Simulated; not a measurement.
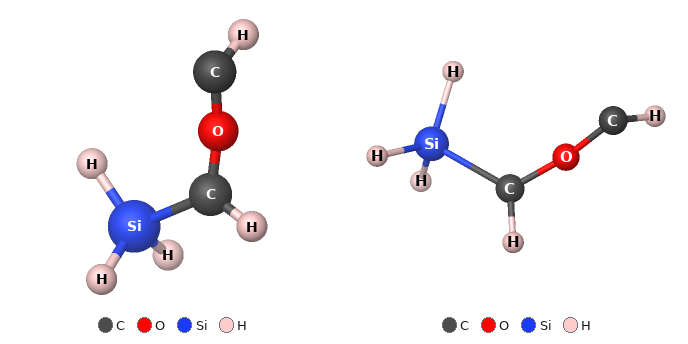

The same structure drawn twice, from different directions.

The species has charge +1 and is a spin singlet. The computed structure is the end point of a PBE0-D4/def2-TZVP optimisation. No frequency run is at hand to confirm it as a minimum.

### Which formula does it have?

C₂H₅OSi⁺, 9 atoms: 2 carbon, 5 hydrogen, 1 oxygen and 1 silicon.

### How many bonds of each kind are drawn?

3 Si–H, 2 C–O, 2 C–H, 1 C–Si. Sticks follow a distance rule.

### How many atoms are distinct by symmetry?

9: 1 C, 1 O, 1 C, 1 Si, 1 H, 1 H, 1 H, 1 H, 1 H.

Timing: the PBE0-D4/def2-TZVP run behind this (9 atoms in its input) took 70 s of wall time on 2 threads of Intel Xeon. The host was shared, and the program was a development build.
